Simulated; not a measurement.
**AlNH3 (SMILES [NH2][AlH]): the energy, rung by rung**

The species is AlNH3 (5 atoms), meant as a doublet with charge 0. SMILES: `[NH2][AlH]`. The coordinates come from a PBE0-D4/def2-TZVP relaxation. This is one conformer, not always the lowest.

| atom | x (Å) | y (Å) | z (Å) |
| --- | --- | --- | --- |
| N | -0.1166 | -0.6608 | 0.1751 |
| Al | 0.8366 | 0.8339 | 0.1208 |
| H | 0.1485 | -1.5053 | 0.6555 |
| H | -1.0103 | -0.7828 | -0.2774 |
| H | 0.1918 | 2.0414 | -0.7154 |

Each level gives the energy change with the N1–H4 bond stretched from 1.009 to 2.018 Å (eV). The values are calculated.

| level | kind | program | value (eV) | less FCI/STO-3G | CPU time (all runs) |
| --- | --- | --- | --- | --- | --- |
| U-revPBE/STO-3G | GGA | unnamed code | 4.02 | +0.06 | 3.6 s |
| UBLYP/STO-3G | GGA | unnamed code | 3.86 | -0.10 | 3.6 s |
| U-r2SCAN/STO-3G | meta-GGA | unnamed code | 4.29 | +0.33 | 8.1 s |
| UCAM-B3LYP/STO-3G | range-separated hybrid | unnamed code | 4.70 | +0.74 | 6.8 s |
| UHSE06/STO-3G | range-separated hybrid | unnamed code | 4.60 | +0.64 | 7.2 s |
| UB2PLYP/STO-3G | double hybrid | unnamed code | 4.56 | +0.60 | 9.4 s |
| UCCSD(T)/STO-3G | coupled cluster or CI | unnamed code | 4.01 | +0.05 | 1.4 s |
| UCCSDTQ/STO-3G | coupled cluster or CI | unnamed code | 3.96 | 0.00 | 58 s |
| FCI/STO-3G | exact in the basis | unnamed code | 3.96 | 0.00 | 5.4 s |

FCI/STO-3G is exact within its basis and frozen core, so for wave-function methods in that basis the difference is their error; functionals converge differently with the basis, so for them it is only a difference. The first shape isn't each level's own minimum. The values span 3.86 to 4.70 eV. Spin contamination of the reference (⟨S²⟩ at least 0.1 too high) touches U-revPBE/STO-3G, U-r2SCAN/STO-3G, UCAM-B3LYP/STO-3G, UHSE06/STO-3G, UB2PLYP/STO-3G, UCCSD(T)/STO-3G, UCCSDTQ/STO-3G. All rows use very small basis sets, so even the best lies far from the true value. CPU times are rough (shared hosts): they show what a rung costs within a factor of a few.

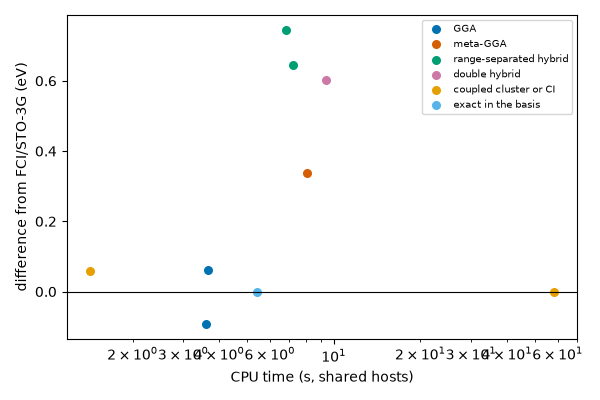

Difference from FCI/STO-3G against processor time, one point a level.

Hardware for the timed runs behind this: one thread of Intel Xeon Platinum 8259CL (Skylake/Cascade Lake). The machines were shared, and the program was a development build.
